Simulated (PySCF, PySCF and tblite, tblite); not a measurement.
# allyl acetate (C₅H₈O₂): a path driven as rotation about a bond, and NMR exchange

How fast is rotation about a bond in allyl acetate (C₅H₈O₂) (`C=CCOC(C)=O`), and when do the exchanging lines merge?

Programs: PySCF 2.14.0 with density-fitted response routines of our own, and tblite 0.8.0. All values are computed, except where a source is named. Atoms count from 0 throughout.

## Step 1: The molecule as given

15 atoms, charge 0, multiplicity 1; geometry from: force field or distance geometry start.

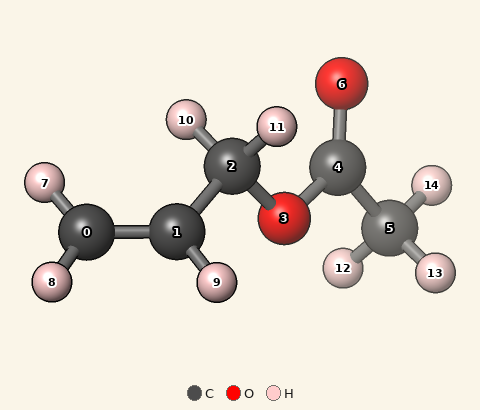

The starting geometry (carbon dark grey, oxygen red, hydrogen pink), atoms numbered.

## Step 2: GFN2-xTB relaxation, start minimum

What the job is given:

```
{"job": {"xc": "GFN2-xTB", "basis": "xTB", "kind": "relax"}, "charge": 0, "multiplicity": 1}
C     -2.885200    -0.341900    -0.940600
C     -1.889100    -0.529000    -0.090600
C     -0.760000     0.434300     0.161100
O      0.454900    -0.239100    -0.124700
C      1.560900     0.522700     0.063000
C      2.788000    -0.268600    -0.264600
O      1.566900     1.695600     0.413400
H     -2.963000     0.567400    -1.535500
H     -3.664900    -1.091800    -1.061100
H     -1.856700    -1.455200     0.501600
H     -0.863800     1.312800    -0.495900
H     -0.793400     0.752500     1.208200
H      2.756300    -0.599800    -1.292300
H      2.872400    -1.123800     0.411800
H      3.672400     0.372100    -0.123400
```

Run with:

```console
> OMP_NUM_THREADS=1 python ens_run.py task.json out
```

This one command runs the whole study; its stages follow in the order run.

The log of the run:

```text
step      E/eV     max force
  0    -622.78857    1.942
  1    -622.83895    1.934
  2    -622.86442    0.420
  3    -622.86866    0.130
  4    -622.87051    0.095
  5    -622.87194    0.133
  6    -622.87310    0.094
  7    -622.87371    0.053
  8    -622.87398    0.039
  9    -622.87416    0.034
 10    -622.87435    0.032
 11    -622.87452    0.036
 12    -622.87468    0.033
 13    -622.87481    0.026
 14    -622.87491    0.023
 15    -622.87501    0.029
 16    -622.87513    0.036
 17    -622.87523    0.030
 18    -622.87530    0.023
 19    -622.87536    0.019
 20    -622.87541    0.020
 21    -622.87546    0.020
 22    -622.87551    0.018
 23    -622.87556    0.018
 24    -622.87560    0.021
 25    -622.87566    0.022
 26    -622.87572    0.020
 27    -622.87578    0.023
 28    -622.87583    0.020
 29    -622.87588    0.021
 30    -622.87593    0.019
 31    -622.87599    0.022
 32    -622.87608    0.027
 33    -622.87620    0.034
 34    -622.87634    0.034
 35    -622.87646    0.027
 36    -622.87655    0.022
 37    -622.87661    0.022
 38    -622.87665    0.021
 39    -622.87668    0.016
 40    -622.87670    0.015
 41    -622.87673    0.021
 42    -622.87680    0.031
 43    -622.87691    0.044
 44    -622.87707    0.047
 45    -622.87726    0.037
 46    -622.87745    0.039
 47    -622.87761    0.038
 48    -622.87776    0.043
 49    -622.87790    0.041
 50    -622.87803    0.031
 51    -622.87814    0.025
 52    -622.87822    0.032
 53    -622.87829    0.035
 54    -622.87835    0.027
 55    -622.87842    0.019
 56    -622.87845    0.014
 57    -622.87848    0.010
 58    -622.87849    0.013
 59    -622.87852    0.019
 60    -622.87857    0.023
 61    -622.87864    0.028
 62    -622.87871    0.026
 63    -622.87879    0.020
 64    -622.87885    0.020
 65    -622.87889    0.021
 66    -622.87892    0.014
 67    -622.87894    0.021
 68    -622.87897    0.014
 69    -622.87900    0.014
 70    -622.87903    0.017
 71    -622.87905    0.013
 72    -622.87906    0.010
 73    -622.87907    0.011
 74    -622.87909    0.009
 75    -622.87910    0.009
 76    -622.87911    0.007
 77    -622.87912    0.007
 78    -622.87912    0.006
 79    -622.87912    0.005
 80    -622.87913    0.004
 81    -622.87913    0.004
 82    -622.87913    0.003
 83    -622.87913    0.004
 84    -622.87914    0.006
 85    -622.87914    0.005
 86    -622.87914    0.005
 87    -622.87915    0.004
 88    -622.87915    0.004
 89    -622.87916    0.007
 90    -622.87917    0.013
 91    -622.87920    0.019
 92    -622.87925    0.025
 93    -622.87931    0.034
 94    -622.87939    0.033
 95    -622.87947    0.030
 96    -622.87957    0.042
 97    -622.87968    0.059
 98    -622.87979    0.076
 99    -622.87996    0.045
100    -622.88010    0.050
101    -622.88029    0.055
102    -622.88060    0.115
103    -622.88078    0.083
104    -622.88060    0.295
105    -622.88121    0.034
106    -622.88134    0.047
107    -622.88158    0.175
108    -622.88176    0.057
109    -622.88194    0.039
110    -622.88237    0.192
111    -622.88261    0.034
112    -622.88283    0.038
113    -622.88246    0.369
114    -622.88322    0.031
115    -622.88340    0.033
116    -622.88101    0.668
117    -622.88379    0.029
118    -622.88403    0.032
119    -622.88105    0.738
120    -622.88443    0.027
121    -622.88468    0.040
122    -622.87778    1.022
123    -622.88500    0.033
124    -622.88524    0.039
125    -622.88005    0.946
126    -622.88564    0.033
127    -622.88595    0.044
128    -622.88021    0.986
129    -622.88634    0.041
130    -622.88664    0.053
131    -622.88041    1.007
132    -622.88701    0.052
133    -622.88730    0.063
134    -622.88089    1.024
135    -622.88767    0.060
136    -622.88795    0.071
137    -622.88132    1.026
138    -622.88833    0.069
139    -622.88861    0.076
140    -622.88204    1.050
141    -622.88899    0.069
142    -622.88927    0.080
143    -622.88295    0.968
144    -622.88964    0.080
145    -622.88991    0.082
146    -622.88428    0.982
147    -622.89027    0.072
148    -622.89053    0.082
149    -622.88753    0.750
150    -622.89092    0.085
151    -622.89118    0.096
152    -622.88981    0.608
153    -622.89160    0.099
154    -622.89183    0.117
155    -622.89161    0.436
156    -622.89235    0.134
157    -622.89257    0.137
158    -622.89293    0.361
159    -622.89349    0.103
160    -622.89384    0.075
161    -622.89407    0.351
162    -622.89471    0.018
163    -622.89506    0.039
164    -622.88902    0.919
165    -622.89531    0.023
166    -622.89550    0.024
167    -622.89246    0.747
168    -622.89584    0.022
169    -622.89611    0.021
170    -622.89205    0.818
171    -622.89641    0.018
172    -622.89664    0.021
173    -622.89199    0.846
174    -622.89691    0.022
175    -622.89712    0.035
176    -622.89227    0.841
177    -622.89736    0.033
178    -622.89754    0.042
179    -622.89455    0.694
180    -622.89781    0.044
181    -622.89799    0.056
182    -622.89695    0.490
183    -622.89829    0.065
184    -622.89845    0.082
185    -622.89847    0.293
186    -622.89880    0.103
187    -622.89893    0.101
188    -622.89937    0.144
189    -622.89956    0.049
190    -622.89966    0.025
191    -622.89969    0.016
192    -622.89974    0.015
193    -622.89978    0.014
194    -622.89982    0.016
195    -622.89986    0.013
196    -622.89989    0.014
197    -622.89992    0.038
198    -622.89995    0.032
199    -622.90001    0.024
200    -622.90004    0.021
201    -622.90007    0.016
202    -622.90010    0.012
203    -622.90014    0.012
204    -622.90017    0.014
205    -622.90020    0.014
206    -622.90022    0.013
207    -622.90024    0.017
208    -622.90027    0.015
209    -622.90030    0.021
210    -622.90033    0.017
211    -622.90036    0.018
212    -622.90039    0.023
213    -622.90041    0.012
214    -622.90043    0.016
215    -622.90044    0.006
216    -622.90045    0.005
217    -622.90045    0.004
218    -622.90045    0.005
219    -622.90046    0.006
220    -622.90046    0.007
221    -622.90047    0.008
222    -622.90048    0.007
223    -622.90049    0.009
224    -622.90050    0.009
225    -622.90051    0.009
226    -622.90051    0.006
227    -622.90052    0.004
228    -622.90052    0.004
229    -622.90053    0.004
230    -622.90053    0.003
```

The energy fell by 0.112 eV, and the atoms moved 0.69 Å (root mean square).

## Step 3: Relaxed scan, rotation

What the job is given:

```
{"job": {"xc": "GFN2-xTB", "basis": "xTB", "coordinate": [["t", [5, 4, 3, 2], 0.5], ["t", [6, 4, 3, 2], 0.5]], "kind": "drive"}, "charge": 0, "multiplicity": 1}
C     -2.847436    -0.462921    -0.713361
C     -1.689627    -0.313349    -0.100108
C     -0.750643     0.827785    -0.344182
O      0.557571     0.358417    -0.684251
C      1.414723     0.138769     0.318540
C      2.741805    -0.340467    -0.209131
O      1.156649     0.323471     1.478119
H     -3.195981     0.244451    -1.447842
H     -3.500185    -1.291144    -0.498698
H     -1.346470    -1.027401     0.636005
H     -1.077160     1.440028    -1.186980
H     -0.674009     1.441398     0.563158
H      2.636276    -0.693611    -1.229745
H      3.125377    -1.127507     0.434065
H      3.444695     0.490071    -0.185153
```

The log of the run:

```text
point  coordinate     E/eV
  0    -75.900     -622.86313
  1    -61.400     -622.75818
  2    -46.700     -622.60459
  3    -31.600     -622.43320
  4    -16.100     -622.28871
  5     -0.400     -622.21546
  6     15.300     -622.23397
  7     30.700     -622.31838
  8     45.700     -622.42422
  9     60.500     -622.51591
 10     75.100     -622.57273
 11     89.800     -622.58939
```

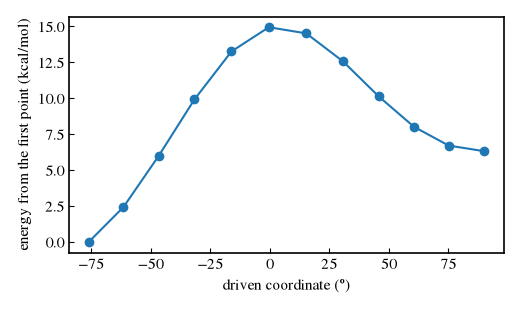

Energy along the scan.

## Step 4: Nudged elastic band, leg 1

The job, as its differences from that of step 3:

```diff
@@ -1,2 +1,2 @@
-{"job": {"xc": "GFN2-xTB", "basis": "xTB", "coordinate": [["t", [5, 4, 3, 2], 0.5], ["t", [6, 4, 3, 2], 0.5]], "kind": "drive"}, "charge": 0, "multiplicity": 1}
+{"job": {"xc": "GFN2-xTB", "basis": "xTB", "kind": "neb"}, "charge": 0, "multiplicity": 1}
 C     -2.847436    -0.462921    -0.713361
```

The log of the run:

```text
image   E - E0 / eV
  0       0.0000
  1       0.0884
  2       0.3534
  3       0.6823
  4       0.5804
  5       0.3460
  6       0.3037
```

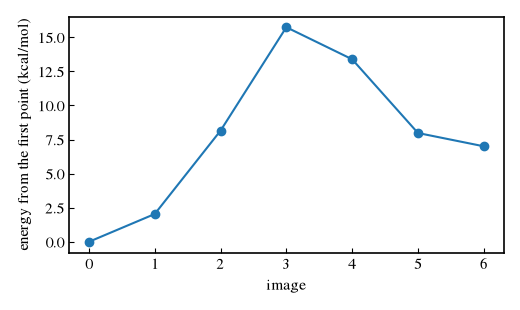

Energy along the band.

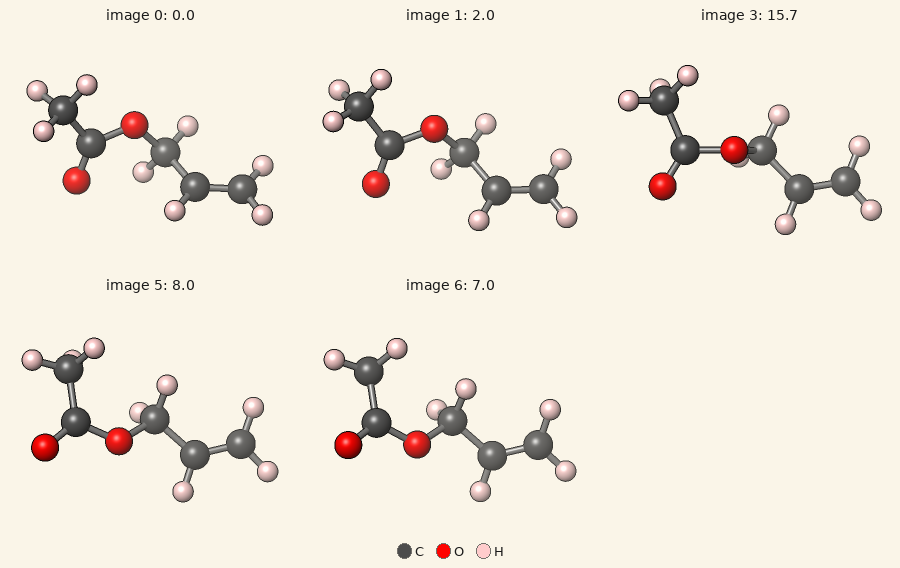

Images along the band, with energies in kcal/mol.

## Step 5: Saddle search, leg 1

What the job is given:

```
{"job": {"xc": "GFN2-xTB", "basis": "xTB", "kind": "saddle"}, "charge": 0, "multiplicity": 1}
C     -2.960427    -0.122682    -0.589647
C     -1.920786    -0.199222     0.219453
C     -0.561034     0.328004    -0.119437
O      0.417140    -0.705319     0.022600
C      1.542856    -0.431190     0.757432
C      2.685464     0.073857    -0.082913
O      1.588313    -0.604094     1.938996
H     -2.889213     0.334247    -1.563206
H     -3.926801    -0.503341    -0.309289
H     -1.993169    -0.669465     1.189291
H     -0.528176     0.675271    -1.160481
H     -0.319019     1.169792     0.542579
H      2.580967    -0.271667    -1.107074
H      3.636496    -0.238025     0.338017
H      2.647388     1.163833    -0.076320
```

The log of the run:

```text
step      E/eV     max force
  0    -622.21822   0.0800
  1    -622.21687   0.0867
  2    -622.21876   0.2008
  3    -622.21745   0.0597
  4    -622.21938   0.0913
  5    -622.22167   0.1045
  6    -622.22444   0.0682
  7    -622.22747   0.1275
  8    -622.22590   0.0423
  9    -622.22765   0.0583
 10    -622.22933   0.0679
 11    -622.23125   0.0444
 12    -622.23346   0.0805
 13    -622.23663   0.0499
 14    -622.24057   0.1513
 15    -622.23834   0.0245
 16    -622.24020   0.0136
 17    -622.24275   0.0629
 18    -622.24101   0.0131
 19    -622.24186   0.0184
 20    -622.24272   0.0196
 21    -622.24362   0.0121
 22    -622.24511   0.0248
 23    -622.24651   0.0368
 24    -622.24785   0.0269
 25    -622.24904   0.0452
 26    -622.25074   0.0346
 27    -622.25246   0.0748
 28    -622.25135   0.0163
 29    -622.25235   0.0234
 30    -622.25324   0.0337
 31    -622.25377   0.0183
 32    -622.25460   0.0583
 33    -622.25417   0.0091
 34    -622.25459   0.0175
 35    -622.25487   0.0196
 36    -622.25505   0.0104
 37    -622.25515   0.0227
 38    -622.25514   0.0205
 39    -622.25517   0.0017
lowest wavenumbers (cm-1): -150.8 37.2 59.1 64.4 154.1 290.0
```

Point group C1; 1 imaginary mode, 151i cm⁻¹, carried by O3, O6, C2, C5. Steps downhill from it reached both ends.

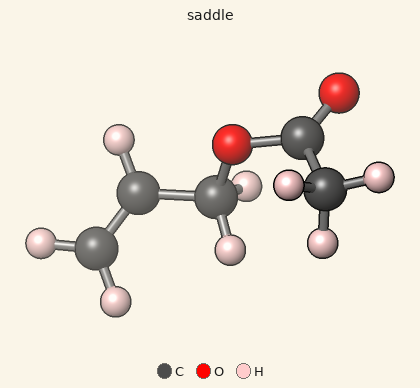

The saddle point.

## Step 6: Shieldings, start: PBE0/pcSseg-1

What the job is given:

```
{"job": {"kind": "nmr", "xc": "PBE0", "basis": "pcSseg-1", "pop": false}, "charge": 0, "multiplicity": 1}
C     -2.847436    -0.462921    -0.713361
C     -1.689627    -0.313349    -0.100108
C     -0.750643     0.827785    -0.344182
O      0.557571     0.358417    -0.684251
C      1.414723     0.138769     0.318540
C      2.741805    -0.340467    -0.209131
O      1.156649     0.323471     1.478119
H     -3.195981     0.244451    -1.447842
H     -3.500185    -1.291144    -0.498698
H     -1.346470    -1.027401     0.636005
H     -1.077160     1.440028    -1.186980
H     -0.674009     1.441398     0.563158
H      2.636276    -0.693611    -1.229745
H      3.125377    -1.127507     0.434065
H      3.444695     0.490071    -0.185153
```

The log of the run:

```text
coarse grid: 12568 points
cycle   1  E = -345.1347807048  dE =  1.025e+00  |g| = 8.904e-01  |ddm| = 3.363e+00
cycle   2  E = -344.8428621632  dE =  2.919e-01  |g| = 1.548e+00  |ddm| = 1.538e+00
cycle   3  E = -345.2713769694  dE = -4.285e-01  |g| = 2.743e-01  |ddm| = 1.120e+00
cycle   4  E = -345.2851357184  dE = -1.376e-02  |g| = 7.866e-02  |ddm| = 2.157e-01
cycle   5  E = -345.2860432577  dE = -9.075e-04  |g| = 2.572e-02  |ddm| = 5.137e-02
cycle   6  E = -345.2861849456  dE = -1.417e-04  |g| = 4.215e-03  |ddm| = 1.831e-02
cycle   7  E = -345.2861884430  dE = -3.497e-06  |g| = 1.398e-03  |ddm| = 3.756e-03
final grid: 121432 points
cycle   8  E = -345.3488682944  dE = -2.119e-05  |g| = 1.328e-02  |ddm| = 2.563e-02
cycle   9  E = -345.3488280615  dE =  4.023e-05  |g| = 2.007e-02  |ddm| = 1.933e-02
cycle  10  E = -345.3489007487  dE = -7.269e-05  |g| = 2.092e-03  |ddm| = 1.191e-02
cycle  11  E = -345.3489015620  dE = -8.133e-07  |g| = 4.684e-04  |ddm| = 1.412e-03
cycle  12  E = -345.3489015977  dE = -3.574e-08  |g| = 1.493e-04  |ddm| = 3.736e-04
cycle  13  E = -345.3489016021  dE = -4.366e-09  |g| = 3.051e-05  |ddm| = 1.263e-04
cycle  14  E = -345.3489016023  dE = -1.844e-10  |g| = 1.186e-05  |ddm| = 3.001e-05
converged SCF energy = -345.3489016023

GIAO shielding tensors (ppm)
atom      isotropic    diamagn.    paramagn.     s11        s22        s33       span
  0 C       63.198     253.509    -190.311    -50.432     77.446    162.579    213.011
  1 C       43.105     257.873    -214.768    -78.556     50.918    156.952    235.508
  2 C      117.762     246.753    -128.992     82.842    121.606    148.836     65.993
  3 O      114.600     403.319    -288.719    -59.560    194.238    209.121    268.680
  4 C       10.687     251.205    -240.519    -91.343     50.020     73.383    164.726
  5 C      163.869     249.342     -85.473    142.996    155.871    192.740     49.744
  6 O      -97.554     404.715    -502.269   -380.371   -227.030    314.739    695.110
  7 H       26.221      30.592      -4.372     22.726     25.878     30.058      7.332
  8 H       26.251      29.224      -2.974     23.287     25.469     29.996      6.710
  9 H       25.459      33.606      -8.147     22.523     24.007     29.849      7.326
 10 H       27.785      31.621      -3.836     23.459     28.025     31.870      8.411
 11 H       25.978      31.460      -5.483     22.793     26.751     28.390      5.597
 12 H       29.678      29.710      -0.032     25.254     29.709     34.070      8.816
 13 H       29.650      27.970       1.680     26.117     27.917     34.916      8.799
 14 H       29.423      26.851       2.572     26.681     27.067     34.520      7.839
```

It took 16 s on 1 thread of Arm Neoverse V1, shared host; peak memory 0.74 GiB.

This run: HOMO -7.84 eV, LUMO 0.00 eV; dipole 1.80 D.

## Step 7: Shieldings, saddle of leg 1: PBE0/pcSseg-1

What the job is given:

```
{"job": {"kind": "nmr", "xc": "PBE0", "basis": "pcSseg-1", "pop": false}, "charge": 0, "multiplicity": 1}
C     -2.754145    -0.006151    -0.824024
C     -1.920899    -0.320047     0.148827
C     -0.588962     0.329187     0.355329
O      0.369938    -0.691943     0.611388
C      1.653530    -0.285622     0.885398
C      2.484720    -0.023114    -0.341140
O      2.054328    -0.216602     2.008394
H     -2.519967     0.752338    -1.553251
H     -3.712271    -0.485201    -0.924324
H     -2.157331    -1.086527     0.871852
H     -0.302256     0.916806    -0.527985
H     -0.638178     1.002677     1.225821
H      2.441318    -0.895024    -0.990361
H      3.511597     0.184285    -0.056651
H      2.078577     0.824939    -0.889273
```

The log of the run:

```text
coarse grid: 12568 points
cycle   1  E = -345.0961693398  dE =  1.019e+00  |g| = 9.275e-01  |ddm| = 3.347e+00
cycle   2  E = -344.7454918707  dE =  3.507e-01  |g| = 1.665e+00  |ddm| = 1.705e+00
cycle   3  E = -345.2504620235  dE = -5.050e-01  |g| = 2.508e-01  |ddm| = 1.218e+00
cycle   4  E = -345.2620786229  dE = -1.162e-02  |g| = 8.119e-02  |ddm| = 2.217e-01
cycle   5  E = -345.2630499111  dE = -9.713e-04  |g| = 2.637e-02  |ddm| = 5.904e-02
cycle   6  E = -345.2631948105  dE = -1.449e-04  |g| = 4.937e-03  |ddm| = 1.939e-02
cycle   7  E = -345.2631991757  dE = -4.365e-06  |g| = 2.057e-03  |ddm| = 4.553e-03
final grid: 121432 points
cycle   8  E = -345.3272262947  dE = -1.600e-05  |g| = 1.484e-02  |ddm| = 2.433e-02
cycle   9  E = -345.3271542040  dE =  7.209e-05  |g| = 2.480e-02  |ddm| = 2.317e-02
cycle  10  E = -345.3272663565  dE = -1.122e-04  |g| = 3.020e-03  |ddm| = 1.531e-02
cycle  11  E = -345.3272680501  dE = -1.694e-06  |g| = 4.717e-04  |ddm| = 1.975e-03
cycle  12  E = -345.3272680894  dE = -3.931e-08  |g| = 1.414e-04  |ddm| = 4.660e-04
cycle  13  E = -345.3272680935  dE = -4.026e-09  |g| = 4.053e-05  |ddm| = 1.271e-04
cycle  14  E = -345.3272680938  dE = -3.337e-10  |g| = 1.587e-05  |ddm| = 3.937e-05
converged SCF energy = -345.3272680938

GIAO shielding tensors (ppm)
atom      isotropic    diamagn.    paramagn.     s11        s22        s33       span
  0 C       64.008     254.160    -190.152    -49.432     77.252    164.205    213.637
  1 C       42.104     255.407    -213.303    -77.762     51.763    152.312    230.074
  2 C      111.006     247.342    -136.335     88.489     97.630    146.901     58.412
  3 O      162.694     405.216    -242.522     46.126    151.873    290.084    243.958
  4 C        4.148     247.000    -242.853   -107.338     52.814     66.967    174.305
  5 C      164.354     250.980     -86.627    140.219    160.358    192.484     52.265
  6 O     -213.833     398.454    -612.287   -572.021   -325.505    256.028    828.050
  7 H       26.148      31.694      -5.545     22.974     25.702     29.768      6.794
  8 H       26.218      28.038      -1.819     23.394     25.494     29.766      6.372
  9 H       25.244      30.999      -5.755     22.910     24.681     28.142      5.232
 10 H       27.427      33.759      -6.332     23.707     27.569     31.004      7.297
 11 H       27.017      31.293      -4.276     23.487     26.872     30.692      7.205
 12 H       29.568      29.576      -0.008     25.891     28.735     34.078      8.186
 13 H       29.747      27.459       2.288     25.777     28.019     35.445      9.668
 14 H       29.255      31.033      -1.778     25.304     29.706     32.756      7.452
```

Run time: 16 s. Hardware: 1 thread of Arm Neoverse V1, shared host; peak memory 0.75 GiB.

In short: HOMO -7.89 eV, LUMO -0.27 eV; dipole 3.30 D.

[end of part 1 of 2]
